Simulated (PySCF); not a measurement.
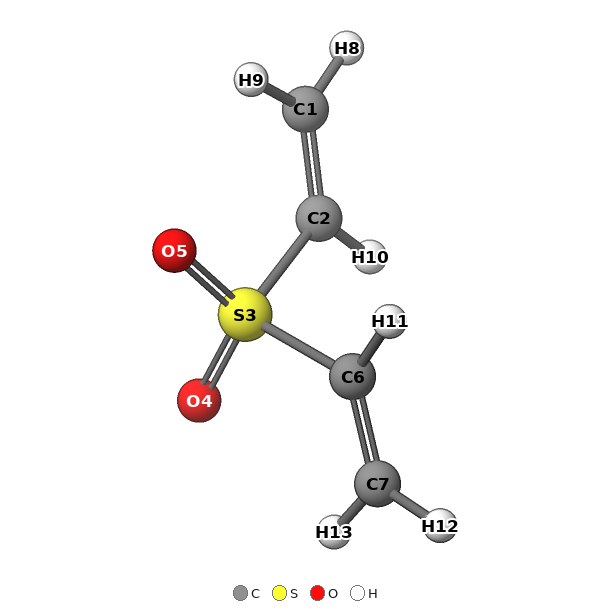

Computed geometry: PBE0-D3(BJ)/def2-SVP optimisation. No frequency run is at hand to confirm it as a minimum. Electric field gradients from the ground-state density, B3LYP/6-31G* (PySCF 2.14.0), non-relativistic apart from any core potentials.

Give the largest field-gradient component, the quadrupole coupling constant and the asymmetry for 33S at S3 (Q = −67.81 mb), 17O at O4 (Q = −25.6 mb).

```tsv
atom	V_zz (a.u.)	e²qQ/h (MHz)	η
S3	−0.129	2.06	0.45
O4	1.404	−8.44	0.14
```

Run time: the B3LYP/6-31G* indirect spin-spin coupling run behind this (13 atoms in its input) took 11 s on one thread (processor not recorded).
